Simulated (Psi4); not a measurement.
## SiN₂H₆: molecular dynamics (part 1 of 2)

The run: molecular dynamics of SiN₂H₆, SMILES NN[SiH3]. Method and program: BLYP/cc-pVTZ, RKS, dispersion D3(BJ) (Psi4 1.11).

The geometry comes from this level: PBE0-D4/def2-TZVP.

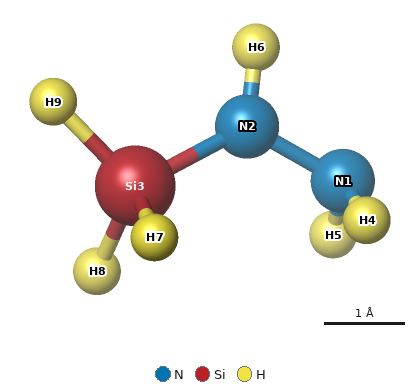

Figure 1. The starting structure (ball-and-stick view, seen at a tilt; atoms are numbered from 1 in the order of the input).

**Input (run.py)**
```python
import numpy as np
from ase.calculators.psi4 import Psi4
from ase.io import read
from ase import units
from ase.md.velocitydistribution import MaxwellBoltzmannDistribution, Stationary
from ase.md.verlet import VelocityVerlet

mol = read('h6n2si.xyz')
calc = Psi4(atoms=mol, method='blyp-d3bj2b', basis='cc-pVTZ', memory='1600MB', num_threads=1, charge=0, multiplicity=1, label='psi4-calc')
mol.calc = calc

MaxwellBoltzmannDistribution(mol, temperature_K=300.0, rng=np.random.default_rng(450))
Stationary(mol)
dyn = VelocityVerlet(mol, 0.5 * units.fs)
def show():
    ep, ek = mol.get_potential_energy(), mol.get_kinetic_energy()
    print(f'step {dyn.nsteps:3d}  Epot {ep:14.6f}  Ekin {ek:9.6f}  Etot {ep + ek:14.6f} eV  T {mol.get_temperature():7.1f} K')
dyn.attach(show)
dyn.run(15)
```

**File h6n2si.xyz**
```
9
H6N2Si
N     -0.558800     0.925000    -1.203100
N     -0.285500     0.708200     0.159700
Si     0.408400    -0.736600     0.767500
H      0.267900     0.761300    -1.767500
H     -1.290500     0.297600    -1.515600
H     -0.377500     1.549300     0.701800
H      1.729200    -1.040000     0.139600
H     -0.469800    -1.907300     0.484500
H      0.576500    -0.557300     2.233000
```

Command:
```bash
python run.py
```

**What the program printed**
```
gradient() will perform analytic gradient computation.

   => Loading Basis Set <=

    Name: CC-PVTZ
    Role: ORBITAL
    Keyword: BASIS

   => BLYP-D3(BJ): Empirical Dispersion <=

        s6 =       1.000000
        s8 =       2.699600
        a1 =       0.429800
        a2 =       4.235900

         ---------------------------------------------------------
                                   SCF
                              RKS Reference
                        1 Threads,   1525 MiB Core
         ---------------------------------------------------------

  ==> Geometry <==

    Molecular point group: c1
    Full point group: C1

    Geometry (in Angstrom), charge = 0, multiplicity = 1:

       Center              X                  Y                   Z               Mass
    ------------   -----------------  -----------------  -----------------  -----------------
         N           -0.621627762077     0.917617430502    -1.344799425848    14.003074004430
         N           -0.275386361178     0.719900681345     0.060946903567    14.003074004430
         SI           0.425598051847    -0.771834990873     0.642932123426    27.976926534650
         H            0.270048702004     0.663319924541    -1.816410523235     1.007825032230
         H           -1.251240878794     0.091470004471    -1.525733625265     1.007825032230
         H           -0.444173538793     1.542715186235     0.631844367831     1.007825032230
         H            1.787576763559    -1.036251110833     0.059712808379     1.007825032230
         H           -0.412841234763    -2.024433166575     0.536566755609     1.007825032230
         H            0.699581840327    -0.563158668810     2.104710164563     1.007825032230

  Running in c1 symmetry.

  Rotational constants: A =      0.98269  B =      0.17485  C =      0.16096 [cm^-1]
  Rotational constants: A =  29460.40718  B =   5241.98430  C =   4825.60699 [MHz]
  Nuclear repulsion =  115.026345209524479

  Charge       = 0
  Multiplicity = 1
  Electrons    = 34
  Nalpha       = 17
  Nbeta        = 17

  ==> Algorithm <==

  SCF Algorithm Type is DF.
  DIIS enabled.
  MOM disabled.
  Fractional occupation disabled.
  Guess Type is SAD.
  Energy threshold   = 1.00e-08
  Density threshold  = 1.00e-08
  Integral threshold = 1.00e-12

  ==> Primary Basis <==

  Basis Set: CC-PVTZ
    Blend: CC-PVTZ
    Number of shells: 68
    Number of basis functions: 178
    Number of Cartesian functions: 199
    Spherical Harmonics?: true
    Max angular momentum: 3

  ==> DFT Potential <==

   => LibXC <=

    Version 7.1.2

   => Composite Functional: BLYP-D3BJ2B <=

    BLYP GGA Exchange-Correlation Functional

    Deriv               =              1
    GGA                 =           TRUE
    Meta                =          FALSE

    Exchange Hybrid     =          FALSE
    MP2 Hybrid          =          FALSE

   => Exchange Functionals <=

    1.0000     XC_GGA_X_B88

   => Correlation Functionals <=

    1.0000     XC_GGA_C_LYP

   => LibXC Density Thresholds  <==

    XC_GGA_C_LYP:  1.00E-14
    XC_GGA_X_B88:  1.00E-15

   => Molecular Quadrature <=

    Radial Scheme          =       TREUTLER
    Pruning Scheme         =           NONE
    Nuclear Scheme         =       TREUTLER

    Blocking Scheme        =         OCTREE
    BS radius alpha        =              1
    Pruning alpha          =              1
    Radial Points          =             75
    Spherical Points       =            302
    Total Points           =         194873
    Total Blocks           =           1506
    Max Points             =            256
    Max Functions          =            178
    Weights Tolerance      =       1.00E-15

   => Loading Basis Set <=

    Name: (CC-PVTZ AUX)
    Role: JKFIT
    Keyword: DF_BASIS_SCF

  ==> Integral Setup <==

  DFHelper Memory: AOs need 0.114 GiB; user supplied 0.324 GiB.
  SCF_SUBTYPE=INCORE selected. In-core MEM_DF algorithm will be used.
  Using in-core AOs.

  ==> MemDFJK: Density-Fitted J/K Matrices <==

    J tasked:                   Yes
    K tasked:                    No
    wK tasked:                   No
    Memory [MiB]:               331
    Algorithm:                 Core
    Schwarz Cutoff:           1E-12
    Mask sparsity (%):       1.8874
    Fitting Condition:        1E-10

   => Auxiliary Basis Set <=

  Basis Set: (CC-PVTZ AUX)
    Blend: CC-PVTZ-JKFIT
    Number of shells: 147
    Number of basis functions: 459
    Number of Cartesian functions: 547
    Spherical Harmonics?: true
    Max angular momentum: 4

  Cached 100.0% of DFT collocation blocks in 0.794 [GiB].

  Minimum eigenvalue in the overlap matrix is 9.3027802578E-04.
  Reciprocal condition number of the overlap matrix is 1.4103290073E-04.
    Using symmetric orthogonalization.

  ==> Pre-Iterations <==

  SCF Guess: Superposition of Atomic Densities via on-the-fly atomic UHF (no occupation information).

   -------------------------
    Irrep   Nso     Nmo
   -------------------------
     A        178     178
   -------------------------
    Total     178     178
   -------------------------

  ==> Iterations <==

                           Total Energy        Delta E     RMS |[F,P]|

   @DF-RKS iter SAD:  -402.08658897476926   -4.02087e+02   0.00000e+00
   @DF-RKS iter   1:  -402.16424578600027   -7.76568e-02   5.54619e-03 ADIIS/DIIS
   @DF-RKS iter   2:  -400.38590772856332    1.77834e+00   1.12313e-02 ADIIS/DIIS
   @DF-RKS iter   3:  -402.55495654931866   -2.16905e+00   1.28466e-03 ADIIS/DIIS
   @DF-RKS iter   4:  -402.58190854747710   -2.69520e-02   6.69083e-04 ADIIS/DIIS
   @DF-RKS iter   5:  -402.58672140246171   -4.81285e-03   3.60543e-04 ADIIS/DIIS
   @DF-RKS iter   6:  -402.58832976909378   -1.60837e-03   6.66958e-05 DIIS
   @DF-RKS iter   7:  -402.58840360448903   -7.38354e-05   1.43498e-05 DIIS
   @DF-RKS iter   8:  -402.58840707321565   -3.46873e-06   2.32494e-06 DIIS
   @DF-RKS iter   9:  -402.58840717242197   -9.92063e-08   6.56398e-07 DIIS
   @DF-RKS iter  10:  -402.58840718100419   -8.58222e-09   1.08183e-07 DIIS
   @DF-RKS iter  11:  -402.58840718123020   -2.26009e-10   1.58527e-08 DIIS
   @DF-RKS iter  12:  -402.58840718123571   -5.51381e-12   3.21353e-09 DIIS
  Energy and wave function converged.

  ==> Post-Iterations <==

   Electrons on quadrature grid:
      Ntotal   =   34.0000020596 ; deviation = 2.060e-06

    Orbital Energies [Eh]
    ---------------------

    Doubly Occupied:

       1A    -65.497770     2A    -14.037191     3A    -14.011936
       4A     -5.062211     5A     -3.481452     6A     -3.480238
       7A     -3.479786     8A     -0.856475     9A     -0.669827
      10A     -0.491514    11A     -0.434364    12A     -0.416277
      13A     -0.379065    14A     -0.307698    15A     -0.295508
      16A     -0.229204    17A     -0.198620

    Virtual:

      18A     -0.021047    19A      0.012391    20A      0.024552
      21A      0.049550    22A      0.060503    23A      0.066075
      24A      0.068554    25A      0.110808    26A      0.169079
      27A      0.180254    28A      0.205045    29A      0.231401
      30A      0.248104    31A      0.251354    32A      0.282151
      33A      0.294652    34A      0.312188    35A      0.352519
      36A      0.355855    37A      0.365630    38A      0.437324
      39A      0.469998    40A      0.488009    41A      0.491000
      42A      0.499397    43A      0.524129    44A      0.542346
      45A      0.567335    46A      0.596494    47A      0.624816
      48A      0.647707    49A      0.676773    50A      0.692345
      51A      0.707968    52A      0.794388    53A      0.838229
      54A      0.846517    55A      0.858907    56A      0.910060
      57A      0.950880    58A      0.958325    59A      0.972169
      60A      0.978870    61A      1.027434    62A      1.037316
      63A      1.097631    64A      1.120432    65A      1.149958
      66A      1.155940    67A      1.191074    68A      1.198796
      69A      1.221802    70A      1.269734    71A      1.288456
      72A      1.304461    73A      1.305438    74A      1.354256
      75A      1.375561    76A      1.385300    77A      1.431139
      78A      1.450109    79A      1.458317    80A      1.497477
      81A      1.533557    82A      1.553120    83A      1.613778
      84A      1.631699    85A      1.743798    86A      1.786368
      87A      1.812193    88A      1.921880    89A      2.239357
      90A      2.283245    91A      2.320668    92A      2.350318
      93A      2.549874    94A      2.576531    95A      2.670160
      96A      2.721372    97A      2.752425    98A      2.867140
      99A      2.951327   100A      2.962363   101A      3.065178
     102A      3.090050   103A      3.106008   104A      3.113590
     105A      3.136032   106A      3.153830   107A      3.163085
     108A      3.192215   109A      3.227436   110A      3.238333
     111A      3.280566   112A      3.300168   113A      3.307129
     114A      3.326025   115A      3.357999   116A      3.368356
     117A      3.407086   118A      3.438107   119A      3.472583
     120A      3.496307   121A      3.518759   122A      3.525819
     123A      3.561753   124A      3.569772   125A      3.624890
     126A      3.653064   127A      3.661503   128A      3.698945
     129A      3.751424   130A      3.774285   131A      3.788795
     132A      3.796032   133A      3.838890   134A      3.848445
     135A      3.877194   136A      3.898227   137A      3.936388
     138A      3.947543   139A      3.991122   140A      4.030949
     141A      4.045013   142A      4.075172   143A      4.093536
     144A      4.110217   145A      4.139795   146A      4.185650
     147A      4.203827   148A      4.274669   149A      4.312450
     150A      4.333477   151A      4.434388   152A      4.538218
     153A      4.553034   154A      4.646179   155A      4.685985
     156A      4.692620   157A      4.741384   158A      4.776456
     159A      4.893027   160A      4.941851   161A      5.034495
     162A      5.088451   163A      5.167726   164A      5.294427
     165A      5.439947   166A      5.470533   167A      5.514461
     168A      5.656845   169A      5.677590   170A      5.688105
     171A      5.743536   172A      5.762753   173A      5.822539
     174A      6.056947   175A      6.452658   176A      6.626978
     177A     10.252423   178A     11.531702

    Final Occupation by Irrep:
              A
    DOCC [    17 ]
    NA   [    17 ]
    NB   [    17 ]

  @DF-RKS Final Energy:  -402.58840718123571

   => Energetics <=

    Nuclear Repulsion Energy =            115.0263452095244787
    One-Electron Energy =                -782.1454299131893322
    Two-Electron Energy =                 301.4312428379608946
    DFT Exchange-Correlation Energy =     -36.8888690049492922
    Empirical Dispersion Energy =          -0.0116963105824935
    VV10 Nonlocal Energy =                  0.0000000000000000
    Total Energy =                       -402.5884071812357092

Computation Completed

Properties will be evaluated at   0.000000,   0.000000,   0.000000 [a0]

Properties computed using the SCF density matrix

 Multipole Moments:

 ------------------------------------------------------------------------------------
     Multipole            Electronic (a.u.)      Nuclear  (a.u.)        Total (a.u.)
 ------------------------------------------------------------------------------------

 L = 1.  Multiply by 2.5417464519 to convert [e a0] to [Debye]
 Dipole X            :         -0.6340155            0.6202563           -0.0137591
 Dipole Y            :          1.1223828           -1.2649844           -0.1426016
 Dipole Z            :         -0.1357897            0.0090178           -0.1267719
 Magnitude           :                                                    0.1912999

 ------------------------------------------------------------------------------------

	total time  =         18 seconds =       0.30 minutes

         ------------------------------------------------------------
                                   SCF GRAD
         ------------------------------------------------------------

  ==> Geometry <==

    Molecular point group: c1
    Full point group: C1

    Geometry (in Angstrom), charge = 0, multiplicity = 1:

       Center              X                  Y                   Z               Mass
    ------------   -----------------  -----------------  -----------------  -----------------
         N           -0.621627762077     0.917617430502    -1.344799425848    14.003074004430
         N           -0.275386361178     0.719900681345     0.060946903567    14.003074004430
         SI           0.425598051847    -0.771834990873     0.642932123426    27.976926534650
         H            0.270048702004     0.663319924541    -1.816410523235     1.007825032230
         H           -1.251240878794     0.091470004471    -1.525733625265     1.007825032230
         H           -0.444173538793     1.542715186235     0.631844367831     1.007825032230
         H            1.787576763559    -1.036251110833     0.059712808379     1.007825032230
         H           -0.412841234763    -2.024433166575     0.536566755609     1.007825032230
         H            0.699581840327    -0.563158668810     2.104710164563     1.007825032230

  Nuclear repulsion =  115.026345209524479

  ==> Basis Set <==

  Basis Set: CC-PVTZ
    Blend: CC-PVTZ
    Number of shells: 68
    Number of basis functions: 178
    Number of Cartesian functions: 199
    Spherical Harmonics?: true
    Max angular momentum: 3

  ==> DFJKGrad: Density-Fitted SCF Gradients <==

    Gradient:                    1
    J tasked:                  Yes
    K tasked:                   No
    wK tasked:                  No
    Integrals threads:           1
    Memory [MiB]:             1144
    Schwarz Cutoff:          1E-12
    Fitting Condition:       1E-10

   => Auxiliary Basis Set <=

  Basis Set: (CC-PVTZ AUX)
    Blend: CC-PVTZ-JKFIT
    Number of shells: 147
    Number of basis functions: 459
    Number of Cartesian functions: 547
    Spherical Harmonics?: true
    Max angular momentum: 4

  ==> DFT Potential <==

   => LibXC <=

    Version 7.1.2

   => Composite Functional: BLYP-D3BJ2B <=

    BLYP GGA Exchange-Correlation Functional

    Deriv               =              1
    GGA                 =           TRUE
    Meta                =          FALSE

    Exchange Hybrid     =          FALSE
    MP2 Hybrid          =          FALSE

   => Exchange Functionals <=

    1.0000     XC_GGA_X_B88

   => Correlation Functionals <=

    1.0000     XC_GGA_C_LYP

   => LibXC Density Thresholds  <==

    XC_GGA_C_LYP:  1.00E-14
    XC_GGA_X_B88:  1.00E-15

   => Molecular Quadrature <=

    Radial Scheme          =       TREUTLER
    Pruning Scheme         =           NONE
    Nuclear Scheme         =       TREUTLER

    Blocking Scheme        =         OCTREE
    BS radius alpha        =              1
    Pruning alpha          =              1
    Radial Points          =             75
    Spherical Points       =            302
    Total Points           =         194873
    Total Blocks           =           1506
    Max Points             =            256
    Max Functions          =            178
    Weights Tolerance      =       1.00E-15

  -Total Gradient:
     Atom            X                  Y                   Z
    ------   -----------------  -----------------  -----------------
       1       -0.003572128087     0.029687262434    -0.002225134404
       2       -0.001093528263     0.005058911985    -0.010117483462
       3       -0.006775262469    -0.006828623242    -0.015647420723
       4        0.011440309426    -0.006423403443     0.006174861921
       5       -0.007611063213    -0.019120851944     0.006860084679
       6        0.000180071417     0.003156931189     0.002623165012
       7        0.004929896549     0.001382179553     0.005293198635
       8       -0.000489152597    -0.006177695184     0.005504242023
       9        0.003017629446    -0.000771321025     0.001558226233

	total time  =          5 seconds =       0.08 minutes
```

Cost: the Psi4 run behind this (9 atoms in its input) took 6.3 min (wall time) on one thread of AMD EPYC 7R43 (Zen 3). The host was shared, so the time is rough.
